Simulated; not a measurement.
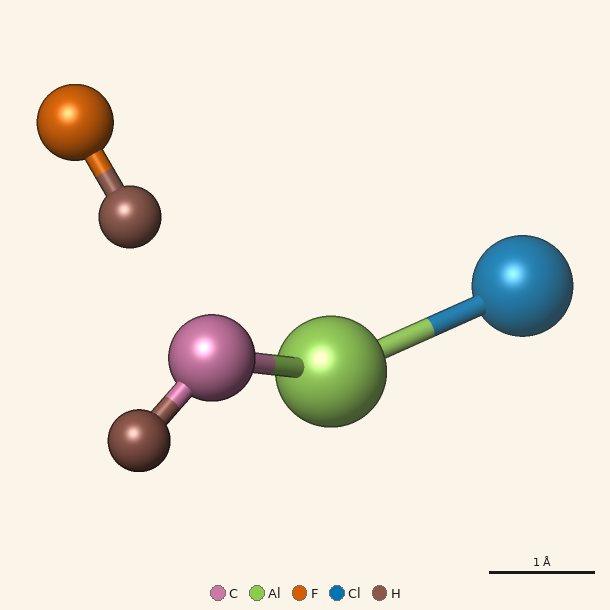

(Drawn from a calculation with the program.)

Rendered structure (ball-and-stick style).

Charge −1, singlet.

**Which formula does it have?**

CH2AlClF(-), 6 atoms: 1 carbon, 2 hydrogen, 1 aluminium, 1 chlorine and 1 fluorine. Judged by distances it falls into 2 fragments: CHAlCl, HF.

**Which point group does it belong to?**

C1.

**How many bonds of each kind are drawn?**

1 C–Al, 1 Al–Cl, 1 F–H, 1 C–H. Sticks follow a distance rule.

A run of the PBE0-D4/def2-TZVPD calculation behind this (6 atoms in its input) took 80 s of wall time on 2 threads of Arm Neoverse V2. The host was shared, and the program was a development build.
